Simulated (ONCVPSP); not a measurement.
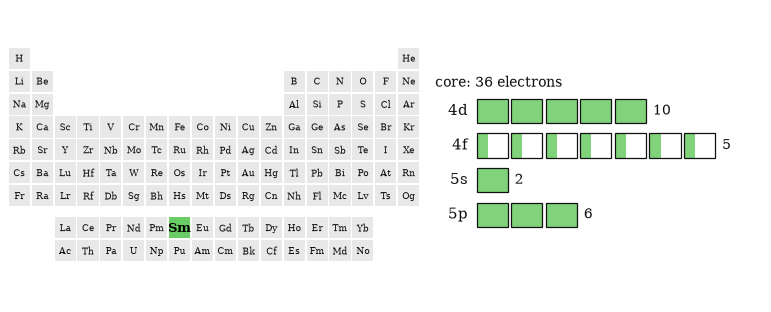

*Left, the place of samarium in the periodic table; right, the valence shells of the reference configuration: a box for each of the 2l + 1 orbitals, shaded by the share of the shell that is filled, with the electron count at the right.*

Sm: pseudopotential generation

- system: samarium (Sm, Z = 62), core [Kr], reference valence 4d10 4f5 5s2 5p6 (an ion of charge +3), valence charge 26.
- method: ONCV potential, PBE, scalar-relativistic, made with ONCVPSP 4.0.1

Input:
```
# ATOM AND REFERENCE CONFIGURATION
# atsym  z   nc   nv     iexc    psfile
  Sm 62.00    8    4        4      upf
#
#   n    l    f
    1    0    2.00
    2    0    2.00
    2    1    6.00
    3    0    2.00
    3    1    6.00
    3    2   10.00
    4    0    2.00
    4    1    6.00
    4    2   10.00
    4    3    5.00
    5    0    2.00
    5    1    6.00
#
# PSEUDOPOTENTIAL AND OPTIMIZATION
# lmax
    3
#
#   l,   rc,      ep,       ncon, nbas, qcut
    0    1.85    0.00    3    6    5.50
    1    2.65    0.00    4    9    4.30
    2    1.00    0.00    4    9   15.60
    3    1.10    0.00    4    9   16.40
#
# LOCAL POTENTIAL
# lloc, lpopt,  rc(5),   dvloc0
    4    5    0.80    0.00
#
# VANDERBILT-KLEINMAN-BYLANDER PROJECTORs
# l, nproj, debl
    0    1    1.20
    1    3    3.00
    2    2    1.90
    3    2    0.40
#
# MODEL CORE CHARGE
# icmod, fcfact, rcfact
    0    0.00    0.00
#
# LOG DERIVATIVE ANALYSIS
# epsh1, epsh2, depsh
   -7.00    5.00    0.04
#
# OUTPUT GRID
# rlmax, drl
    6.00    0.01
#
# TEST CONFIGURATIONS
# ncnf
    4
# nvcnf
#   n    l    f
    5
    4    2   10.00
    4    3    6.00
    5    0    2.00
    5    1    6.00
    6    0    2.00
#
    5
    4    2   10.00
    4    3    6.00
    5    0    2.00
    5    1    6.00
    6    0    1.00
#
    4
    4    2   10.00
    4    3    6.00
    5    0    2.00
    5    1    6.00
#
    4
    4    2   10.00
    4    3    4.00
    5    0    2.00
    5    1    6.00
#
```

Hardware: 1 CPU thread, shared host.

Command:
```bash
oncvpsp.x < Sm.dat > Sm.out
```

Log (extracts):
```
ONCVPSP  (Optimized Norm-Conservinng Vanderbilt PSeudopotential)
scalar-relativistic version 4.0.1

#   n    l    f        energy (Ha)
    1    0    2.00    -1.7166016E+03
    2    0    2.00    -2.8147545E+02
    2    1    6.00    -2.5119196E+02
    3    0    2.00    -6.2596337E+01
    3    1    6.00    -5.3131348E+01
    3    2   10.00    -4.0322926E+01
    4    0    2.00    -1.3366149E+01
    4    1    6.00    -1.0251021E+01
    4    2   10.00    -5.8801858E+00
    4    3    5.00    -1.1914408E+00
    5    0    2.00    -2.6122078E+00
    5    1    6.00    -1.8373993E+00

Reference configufation results
  iterations    21
  all-electron total energy (Ha)   -1.04257102D+04

Begin loop to  construct optimized pseudo wave functions
and semi-local pseudopoentials for all angular momenta

Calculating optimized projector #   1

 for l=   0

    Fraction of norm inside rc  0.859154
    Optimizing pswf for qcut=   5.50 a_B^-1,  ecut=  15.15 Ha
    Residual kinetic energy error=  5.76D-05 Ha

    Energy error per electron        Cutoff
         Ha          eV             Ha
         0.01000     0.27211        9.47
         0.00100     0.02721       12.22
         0.00010     0.00272       14.56
         0.00001     0.00027       34.14

WARNING wellstate: moderately localized bound state found for n= 6 l=  1
WARNING scattering state with energy  0.05000000
WARNING will be used for the first projector

   Wellstate for l =  1  n =  7
     eigenvalue =   0.0500
     asymptotic potential =   0.5500
     half-point radius =  4.8950

   Wellstate for l =  1  n =  9
     eigenvalue =   3.0500
     asymptotic potential =   3.5500
     half-point radius =  4.3928

Calculating optimized projector #   1

 for l=   1

    Fraction of norm inside rc  0.960319
    Optimizing pswf for qcut=   4.30 a_B^-1,  ecut=   9.25 Ha
    Residual kinetic energy error=  3.48D-06 Ha

    Energy error per electron        Cutoff
         Ha          eV             Ha
         0.01000     0.27211        5.05
         0.00100     0.02721        6.55
         0.00010     0.00272        7.80
         0.00001     0.00027        9.14

Calculating optimized projector #   2

 for l=   1

    Fraction of norm inside rc  0.129867
    Optimizing pswf for qcut=   4.30 a_B^-1,  ecut=   9.25 Ha
    Residual kinetic energy error=  9.34D-06 Ha

    Energy error per electron        Cutoff
         Ha          eV             Ha
         0.01000     0.27211        4.64
         0.00100     0.02721        6.23
         0.00010     0.00272        7.44
         0.00001     0.00027       10.00

Calculating optimized projector #   3

 for l=   1

    Fraction of norm inside rc  0.078293
    Optimizing pswf for qcut=   4.30 a_B^-1,  ecut=   9.25 Ha
    Residual kinetic energy error=  6.85D-04 Ha

    Energy error per electron        Cutoff
         Ha          eV             Ha
         0.01000     0.27211        6.80
         0.00100     0.02721        7.98
         0.00010     0.00272       17.70
         0.00001     0.00027       55.76

WARNING wellstate: negative energy specified for n= 5 l=  2
WARNING scattering state with energy  0.25000000
WARNING will be used for the first projector

   Wellstate for l =  2  n =  6
     eigenvalue =   0.2500
     asymptotic potential =   0.7500
     half-point radius =  2.4508

Calculating optimized projector #   1

 for l=   2

    Fraction of norm inside rc  0.900190
    Optimizing pswf for qcut=  15.58 a_B^-1,  ecut= 121.37 Ha
    Residual kinetic energy error=  1.20D-06 Ha

    Energy error per electron        Cutoff
         Ha          eV             Ha
         0.01000     0.27211       76.05
         0.00100     0.02721       91.10
         0.00010     0.00272      103.00
         0.00001     0.00027      112.62

Calculating optimized projector #   2

 for l=   2

    Fraction of norm inside rc  0.015812
    Optimizing pswf for qcut=  15.58 a_B^-1,  ecut= 121.37 Ha
    Residual kinetic energy error=  2.10D-07 Ha

    Energy error per electron        Cutoff
         Ha          eV             Ha
         0.01000     0.27211       54.89
         0.00100     0.02721       74.67
         0.00010     0.00272       91.23
         0.00001     0.00027      104.41

WARNING wellstate: negative energy specified for n= 5 l=  3
WARNING scattering state with energy  0.25000000
WARNING will be used for the first projector

   Wellstate for l =  3  n =  5
     eigenvalue =   0.2500
     asymptotic potential =   0.7500
     half-point radius =  2.3207

Calculating optimized projector #   1

 for l=   3

    Fraction of norm inside rc  0.734454
    Optimizing pswf for qcut=  16.40 a_B^-1,  ecut= 134.44 Ha
    Residual kinetic energy error=  1.76D-06 Ha

    Energy error per electron        Cutoff
         Ha          eV             Ha
         0.01000     0.27211       93.92
         0.00100     0.02721      107.91
         0.00010     0.00272      118.90
         0.00001     0.00027      127.41

Calculating optimized projector #   2

 for l=   3

    Fraction of norm inside rc  0.054670
    Optimizing pswf for qcut=  16.40 a_B^-1,  ecut= 134.44 Ha
    Residual kinetic energy error=  6.61D-07 Ha

    Energy error per electron        Cutoff
         Ha          eV             Ha
         0.01000     0.27211       81.53
         0.00100     0.02721       99.53
         0.00010     0.00272      113.40
         0.00001     0.00027      124.13

Construct Vanderbilt / Kleinmman-Bylander projectors

B matrix Hermiticity error, ll=   1
   1   2   -1.3647E-04
   1   3   -2.9939E-04
   2   3   -1.0246E-04

  Orthonormal projector coefficients  1.6476E+01  1.8310E+00  2.2240E-01

B matrix Hermiticity error, ll=   2
   1   2   -9.0795E-04

  Orthonormal projector coefficients  7.9885E+00 -3.8004E-01

B matrix Hermiticity error, ll=   3
   1   2    2.5256E-04

  Orthonormal projector coefficients -1.4276E+01 -4.6834E+00

Pseudoatom total energy -315.674057

Diagnostic tests using Vanderbilt-Kleinman-Bylander pseudopotentials
  1 or more projectors used as specified by nproj input data

   l    rcore       rmatch      e in        delta e   norm test  slope test

   0   1.8569941   1.9133765  -2.6122078   0.0000275   1.0000020   1.0000236

   1   2.6588226   2.7395502  -1.8373993  -0.0000142   1.0012218   1.0012118
   1   2.6588226   2.7395502   0.0500000   0.0000092   1.0001297   1.0001297
   1   2.6588226   2.7395502   3.0500000   0.0000499   1.0002204   1.0002204

   2   1.0028097   1.0332571  -5.8801858   0.0003950   1.0002373   1.0003540
   2   1.0028097   1.0332571   0.2500000   0.0004285   1.0010042   1.0010042

   3   1.1035352   1.1370409  -1.1914408   0.0000226   1.0002745   1.0002267
   3   1.1035352   1.1370409   0.2500000  -0.0000155   1.0005335   1.0005335

 Testing for bound ghosts
   n   l    E NL Schr. Eq   E Basis Diag.   E Cutoff

       0                      -19.158873     22.72  WARNING - GHOST(-)
   1   0       -2.612180       -2.612102     22.72

   2   1       -1.837414       -1.837411     71.08

   3   2       -5.879791       -5.879779    442.38

   4   3       -1.191418       -1.186721    405.22

 Testing for highly-localized positive-energy ghosts
       l    <radius>/rc     E Basis Diag.   E Cutoff

Test configuration 0

   n   l     f        eae           eps        diff
   1   0  2.0000-1716.60161015
   2   0  2.0000 -281.47545209
   2   1  6.0000 -251.19196479
   3   0  2.0000  -62.59633669
   3   1  6.0000  -53.13134774
   3   2 10.0000  -40.32292613
   4   0  2.0000  -13.36614926
   4   1  6.0000  -10.25102134
   4   2 10.0000   -5.88018581   -5.87979080    3.95D-04
   4   3  5.0000   -1.19144082   -1.19141826    2.26D-05
   5   0  2.0000   -2.61220776   -2.61218021    2.75D-05
   5   1  6.0000   -1.83739932   -1.83741351   -1.42D-05

    Total energies and differences
      AE_ref= -1.04257102D+04  AE_tst= -1.04257102D+04  dif=  0.00D+00
      PS_ref= -3.15674057D+02  PS_tst= -3.15674057D+02  dif=  1.04D-10
      PSP excitation error= -1.04D-10

Test configuration 1

psatom: WARNING lschvkbb convergence error n,l,iter=   2   0   2
ea(ii),et,emin,emax -5.063253E-01 -5.569578E-01 -5.569578E-01 -5.569578E-01
run_config: WARNING for fully non-local PS atom, stg. 2
 WARNING no output for configuration 2

Test configuration 2

psatom: WARNING lschvkbb convergence error n,l,iter=   2   0   2
ea(ii),et,emin,emax -5.063253E-01 -5.569578E-01 -5.569578E-01 -5.569578E-01
run_config: WARNING for fully non-local PS atom, stg. 2
 WARNING no output for configuration 3

Test configuration 3

   n   l     f        eae           eps        diff
   1   0  2.0000-1715.95786761
   2   0  2.0000 -280.80988781
   2   1  6.0000 -250.52957424
   3   0  2.0000  -61.90160557
   3   1  6.0000  -52.43726111
   3   2 10.0000  -39.63139218
   4   0  2.0000  -12.68914966
   4   1  6.0000   -9.58000331
   4   2 10.0000   -5.21961853   -5.22930816   -9.69D-03
   4   3  6.0000   -0.57733945   -0.58595978   -8.62D-03
   5   0  2.0000   -2.08170370   -2.08041382    1.29D-03
   5   1  6.0000   -1.34253373   -1.33886978    3.66D-03

    Total energies and differences
      AE_ref= -1.04257102D+04  AE_tst= -1.04265864D+04  dif= -8.76D-01
      PS_ref= -3.15674057D+02  PS_tst= -3.16554899D+02  dif= -8.81D-01
      PSP excitation error=  4.65D-03

Test configuration 4

psatom: WARNING lschvkbb convergence error n,l,iter=   3   2   6
ea(ii),et,emin,emax -5.923418E+00 -5.331076E+00 -5.331076E+00 -5.331076E+00
run_config: WARNING for fully non-local PS atom, stg. 1
 WARNING no output for configuration 5
```

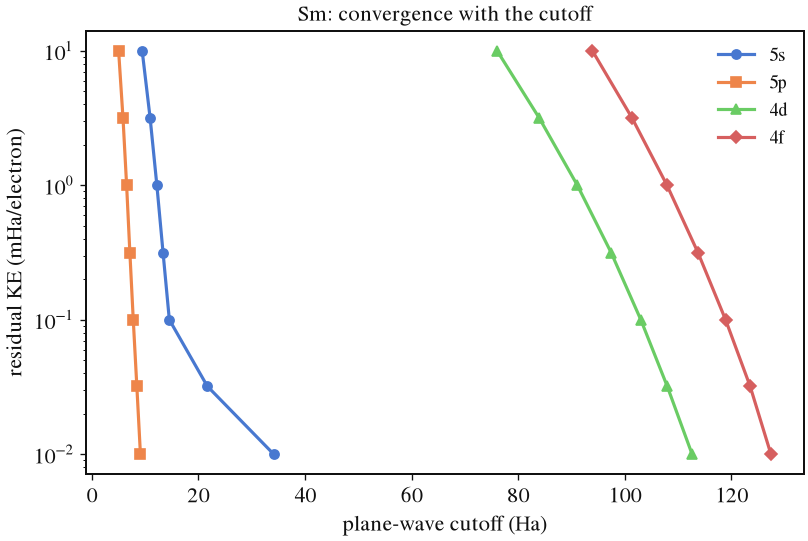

*Residual kinetic energy of the pseudo-waves (the first of each channel, and further valence shells) beyond the plane-wave cutoff, as the generator prints it.*

- Cutoffs for the occupied states: 108 Ha for 1 mHa and 119 Ha for 0.1 mHa per electron. The first is set by 4f.
- Hardest wave at 1 mHa per electron: 4f, with rc = 1.10 bohr and qcut = 16.4 1/bohr. The optimisation minimises, but can't always remove, the kinetic energy above qcut²/2 = 134.5 Ha, and a larger rc would as a rule soften the wave at some cost in transferability.
- Cutoffs for 1 mHa per electron: 4f: 108 Ha; 4d: 91 Ha; 5s: 12 Ha; 5p: 6.5 Ha. The potential isn't sound: its ghost test gives GHOST(-) flagged for s at -521.3 eV; no localised positive-energy state flagged.

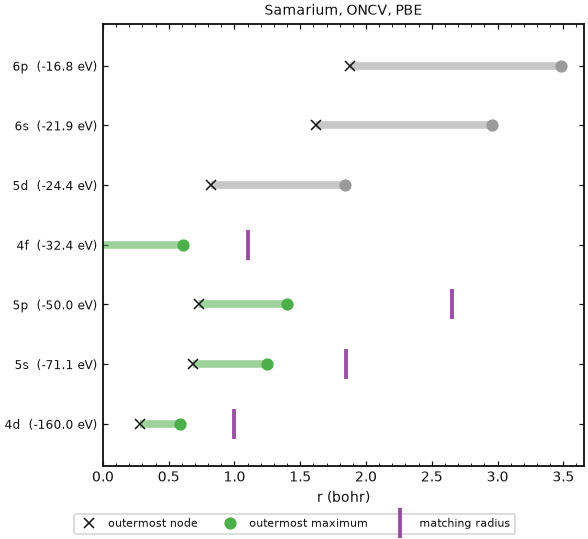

*Outer shells of the all-electron reference atom: each bar runs from the outermost node (or the nucleus) to the outermost maximum of u(r); the tick is the radius chosen for the pseudo-wave. Shells without a tick have no pseudo-wave of their own. Levels, nodes and maxima are from ld1.x, scalar-relativistic.*

- Radii against the shells: 4d: 1.00 bohr, outside the maximum; 5s: 1.85 bohr, outside the maximum; 5p: 2.65 bohr, outside the maximum; 4f: 1.10 bohr, outside the maximum.

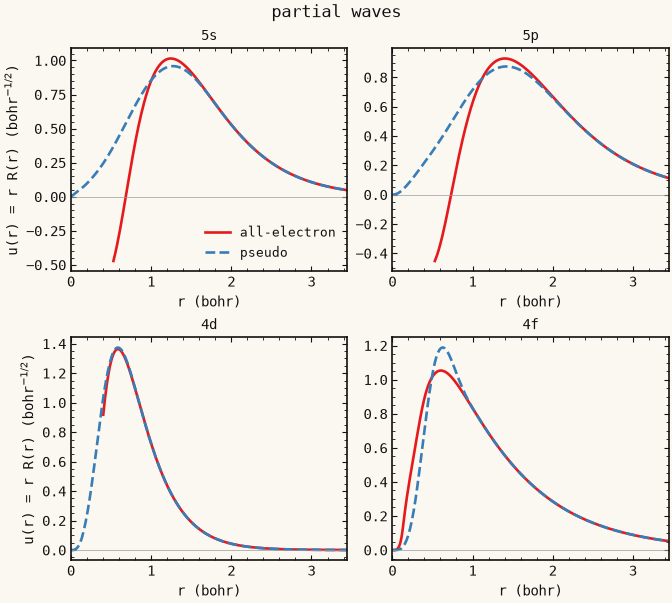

*All-electron valence functions (solid) with their pseudo partners (dashed). The innermost oscillations of some all-electron curves aren't drawn. Reference configuration 4d10 4f5 5s2 5p6.*

- Matching radii: 5s at 1.85 bohr; 5p at 2.65 bohr; 4d at 1.00 bohr; 4f at 1.10 bohr. The curves merge smoothly, so the plot gives these only roughly.
- Nodes of the pseudo-waves: 5s has no node; 5p has no node; 4d has no node; 4f has no node.

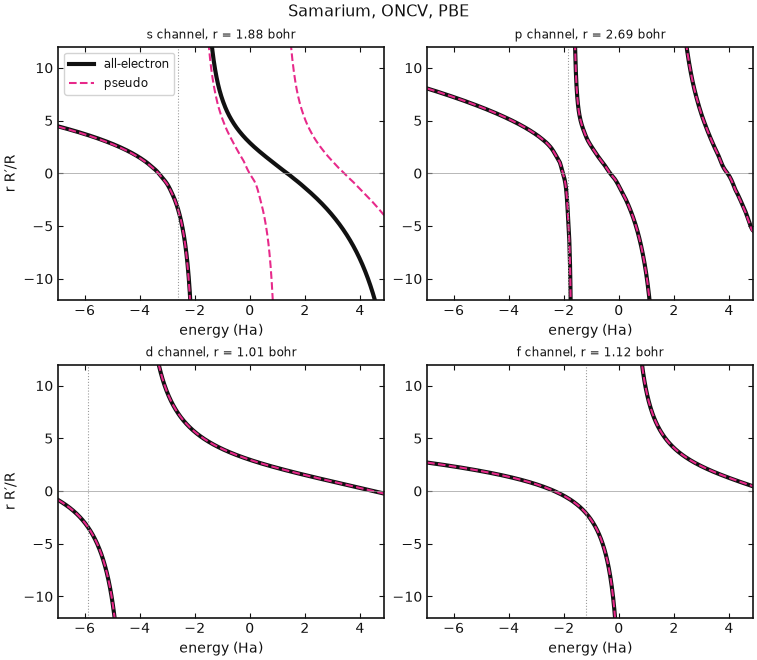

*Logarithmic derivatives r R′/R at the test radius against energy, all-electron atom (solid) and pseudo-atom (dashed). Here R(r) is the radial function. The dotted line marks the reference energy of the channel.*

- Poles, where the radial function vanishes at the test radius: s: all-electron at -1.8 Ha, pseudo at -1.9 and 1.1 Ha; p: all-electron at -1.7 and 1.7 Ha, pseudo at -1.7 and 1.7 Ha; d: all-electron at -4.2 Ha, pseudo at -4.2 Ha; f: all-electron at 0.3 Ha, pseudo at 0.3 Ha.
- Zeros of the logarithmic derivative: s: all-electron -3.3 and 1.4 Ha, pseudo -3.3, -0.0 and 3.4 Ha; p: all-electron -2.0, -0.3 and 4.0 Ha, pseudo -2.0, -0.3 and 4.0 Ha; d: all-electron 4.5 Ha, pseudo 4.5 Ha; f: all-electron -2.3 Ha, pseudo -2.3 Ha.

Summary:

- outcome: generated, with a ghost state
- cutoffs needed: 108 Ha and 119 Ha (the cutoffs at which the residual kinetic energy of the hardest occupied pseudo-wave falls to 1 and 0.1 mHa per electron)
- ghost test: GHOST(-) flagged for s at -521.3 eV; no localised positive-energy state flagged
- configuration tests: 3 of 4 tests not solved
- largest excitation error among the tests solved: +127 meV (all-electron minus pseudo) for 4d10 4f6 5s2 5p6
- clearest signs, in the scattering phases, of states that the all-electron atom lacks: s near 1.1 Ha
- range over which the phases arctan(r R′/R) at the test radius agree within 0.05 rad (a looser test near the poles than one of phase shifts): s: up to about -1.0 Ha; p: over the whole range computed; d: over the whole range computed; f: over the whole range computed
- wall time: 4.5 s

Notes:

The potential has a bound ghost state, so it can't be used as it stands. Warnings of the program, in the generation or the tests: wellstate: moderately localized bound state found for n= 6 l= 1.
